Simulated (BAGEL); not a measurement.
# C3H4F2 (SMILES F[C@@H]1C[C@H]1F) at HF/3-21G (density fitting with qzvpp-jkfit)

What is the vertical singlet–triplet gap of C3H4F2 at HF/3-21G (density fitting with qzvpp-jkfit)? 

The results are computed with BAGEL 1.2.2.

2 further runs of the same task are left out: 2 set aside as unsound or not needed. Runs told in other sessions of the task aren't counted.

**1. The structure to begin with**

The species is C3H4F2 (9 atoms), meant as a singlet with charge 0. As SMILES, `F[C@@H]1C[C@H]1F`. Geometry: relaxed at GFN2-xTB.

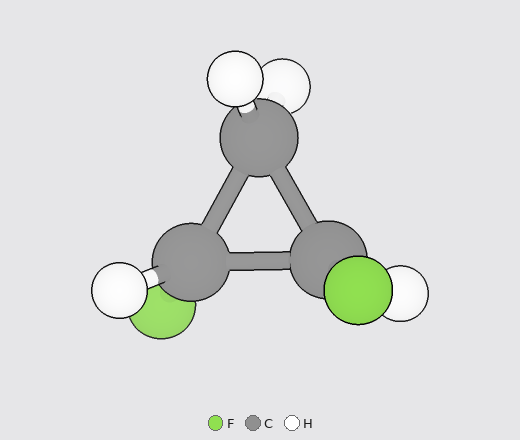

Viewed from a chosen angle; fluorine green, carbon grey, hydrogen white.

**2. A single-point energy at HF/3-21G (density fitting with qzvpp-jkfit)**

The input, input.json:

```json
{ "bagel": [

{
  "title": "molecule",
  "basis": "3-21g",
  "df_basis": "qzvpp-jkfit",
  "angstrom": "true",
  "geometry": [
    { "atom": "F", "xyz": [      -0.332250,      -1.328030,      -1.395260 ] },
    { "atom": "C", "xyz": [      -0.048330,      -0.119140,      -0.839440 ] },
    { "atom": "C", "xyz": [       0.797220,      -0.086530,       0.397780 ] },
    { "atom": "C", "xyz": [      -0.671700,       0.198080,       0.479900 ] },
    { "atom": "F", "xyz": [      -1.069820,       1.480150,       0.698190 ] },
    { "atom": "H", "xyz": [       0.049100,       0.643150,      -1.601750 ] },
    { "atom": "H", "xyz": [       1.142820,      -1.024050,       0.803120 ] },
    { "atom": "H", "xyz": [       1.482250,       0.739030,       0.507490 ] },
    { "atom": "H", "xyz": [      -1.349280,      -0.502660,       0.949970 ] }
  ]
},

{
  "title": "hf"
},

{
  "title": "print",
  "file": "orbitals.molden",
  "orbitals": "true"
}

]}
```

Launch:

```console
$ BAGEL_NUM_THREADS=1 BAGEL input.json > input.out
```

The log of the run:

```text
* using 1 threads per process

  ===============================================================
  ===============================================================

  *** Geometry ***

  { "atom" : "F", "xyz" : [     -0.627862,     -2.509613,     -2.636659 ] },
  { "atom" : "C", "xyz" : [     -0.091330,     -0.225142,     -1.586312 ] },
  { "atom" : "C", "xyz" : [      1.506527,     -0.163518,      0.751695 ] },
  { "atom" : "C", "xyz" : [     -1.269329,      0.374317,      0.906880 ] },
  { "atom" : "F", "xyz" : [     -2.021667,      2.797078,      1.319388 ] },
  { "atom" : "H", "xyz" : [      0.092786,      1.215377,     -3.026869 ] },
  { "atom" : "H", "xyz" : [      2.159617,     -1.935174,      1.517677 ] },
  { "atom" : "H", "xyz" : [      2.801047,      1.396564,      0.959017 ] },
  { "atom" : "H", "xyz" : [     -2.549770,     -0.949890,      1.795183 ] },

  Number of auxiliary basis functions:      451

  Since a DF basis is specified, we compute 2- and 3-index integrals:
    o Being stored without compression. Storage requirement is 0.010 GB

  Number of basis functions:       53
  Number of electrons      :       40

    * METHOD: MOLECULE                             0.16

  *** RHF ***

  === Nuclear Repulsion ===
   177.8711566251

      * DIIS with orbital gradients will be used.

  === RHF iteration (3-21g) ===
      0       -312.89792628          0.02362224           0.04
      1       -312.99656422          0.01262250           0.03
      2       -313.02506168          0.00195468           0.03
      3       -313.02630772          0.00036780           0.03
      4       -313.02636309          0.00013853           0.03
      5       -313.02637157          0.00002566           0.03
      6       -313.02637186          0.00000768           0.03
      7       -313.02637188          0.00000184           0.03
      8       -313.02637188          0.00000032           0.03
      9       -313.02637188          0.00000013           0.03
     10       -313.02637188          0.00000006           0.03
     11       -313.02637188          0.00000001           0.03
     12       -313.02637188          0.00000001           0.03
    * SCF iteration converged.

    * Permanent dipole moment:
           (   -0.456641,     0.048664,    -0.226817) a.u.

    * METHOD: HF                                   0.54

    * METHOD: PRINT                                0.01

  ===============================================================
```

Run time: 0.85 s. Hardware: 1 thread of Arm Neoverse V1, shared host; peak memory 0.084 GiB.

**3. The triplet**

The input, input.json:

```json
{ "bagel" : [

{
  "title" : "molecule",
  "basis" : "3-21g",
  "df_basis" : "qzvpp-jkfit",
  "angstrom" : true,
  "geometry" : [
    { "atom" : "F", "xyz" : [   -0.332250,   -1.328030,   -1.395260 ] },
    { "atom" : "C", "xyz" : [   -0.048330,   -0.119140,   -0.839440 ] },
    { "atom" : "C", "xyz" : [    0.797220,   -0.086530,    0.397780 ] },
    { "atom" : "C", "xyz" : [   -0.671700,    0.198080,    0.479900 ] },
    { "atom" : "F", "xyz" : [   -1.069820,    1.480150,    0.698190 ] },
    { "atom" : "H", "xyz" : [    0.049100,    0.643150,   -1.601750 ] },
    { "atom" : "H", "xyz" : [    1.142820,   -1.024050,    0.803120 ] },
    { "atom" : "H", "xyz" : [    1.482250,    0.739030,    0.507490 ] },
    { "atom" : "H", "xyz" : [   -1.349280,   -0.502660,    0.949970 ] }
  ]
},
{ "title" : "uhf", "nopen" : 2 },
{ "title" : "print", "file" : "orbitals.molden", "orbitals" : true }

]}
```

Launch:

```console
$ BAGEL_NUM_THREADS=1 BAGEL input.json > input.out
```

The log of the run:

```text
* using 1 threads per process

  ===============================================================
  ===============================================================

  *** Geometry ***

  { "atom" : "F", "xyz" : [     -0.627862,     -2.509613,     -2.636659 ] },
  { "atom" : "C", "xyz" : [     -0.091330,     -0.225142,     -1.586312 ] },
  { "atom" : "C", "xyz" : [      1.506527,     -0.163518,      0.751695 ] },
  { "atom" : "C", "xyz" : [     -1.269329,      0.374317,      0.906880 ] },
  { "atom" : "F", "xyz" : [     -2.021667,      2.797078,      1.319388 ] },
  { "atom" : "H", "xyz" : [      0.092786,      1.215377,     -3.026869 ] },
  { "atom" : "H", "xyz" : [      2.159617,     -1.935174,      1.517677 ] },
  { "atom" : "H", "xyz" : [      2.801047,      1.396564,      0.959017 ] },
  { "atom" : "H", "xyz" : [     -2.549770,     -0.949890,      1.795183 ] },

  Number of auxiliary basis functions:      451

  Since a DF basis is specified, we compute 2- and 3-index integrals:
    o Being stored without compression. Storage requirement is 0.010 GB

  Number of basis functions:       53
  Number of electrons      :       40

    * METHOD: MOLECULE                             0.16

  *** Open-shell HF ***

  === Nuclear Repulsion ===
   177.8711566251

      * DIIS with orbital gradients will be used.

  === UHF iteration (3-21g) ===
      0       -312.52178658          0.04908787           0.07
      1       -312.62790298          0.03247925           0.07
      2       -312.66091847          0.02082853           0.07
      3       -312.68319735          0.00139633           0.07
      4       -312.68433871          0.00058699           0.07
      5       -312.68462703          0.00033164           0.07
      6       -312.68484549          0.00011775           0.07
      7       -312.68488634          0.00006964           0.07
      8       -312.68490119          0.00004208           0.07
      9       -312.68490592          0.00003077           0.07
     10       -312.68490897          0.00002053           0.07
     11       -312.68491039          0.00001432           0.07
     12       -312.68491083          0.00001087           0.07
     13       -312.68491126          0.00000884           0.07
     14       -312.68491167          0.00000531           0.07
     15       -312.68491181          0.00000343           0.07
     16       -312.68491186          0.00000236           0.07
     17       -312.68491189          0.00000128           0.07
     18       -312.68491189          0.00000080           0.07
     19       -312.68491189          0.00000056           0.07
     20       -312.68491189          0.00000037           0.07
     21       -312.68491189          0.00000024           0.07
     22       -312.68491190          0.00000018           0.07
     23       -312.68491190          0.00000010           0.07
     24       -312.68491190          0.00000004           0.07
     25       -312.68491190          0.00000003           0.07
     26       -312.68491190          0.00000002           0.07
     27       -312.68491190          0.00000001           0.07
     28       -312.68491190          0.00000001           0.07
     29       -312.68491190          0.00000001           0.07
    * SCF iteration converged.

    * S^2 (UHF) is 2.0270

    * Permanent dipole moment:
           (   -0.313940,     0.032538,    -0.157079) a.u.

    * METHOD: UHF                                  2.12

    * METHOD: PRINT                                0.01

  ===============================================================
```

Run time: 2.4 s. Hardware: 1 thread of Arm Neoverse V1, shared host; peak memory 0.084 GiB.

**4. Results**

At HF/3-21G (density fitting with qzvpp-jkfit):

| quantity | value |
| --- | --- |
| singlet: total energy | -313.02637 Eh |
| singlet: dipole moment | 1.30 D |
| singlet: HOMO energy | -11.75 eV |
| singlet: LUMO energy | 6.27 eV |
| singlet: HOMO–LUMO gap | 18.02 eV |
| triplet: total energy | -312.68491 Eh |
| triplet: dipole moment | 0.90 D |
| triplet: ⟨S²⟩ | 2.027 |
| vertical energy of the triplet above the singlet | 9.292 eV |

**Reading.** At this shape the triplet lies 9.29 eV (897 kJ/mol) above the singlet.
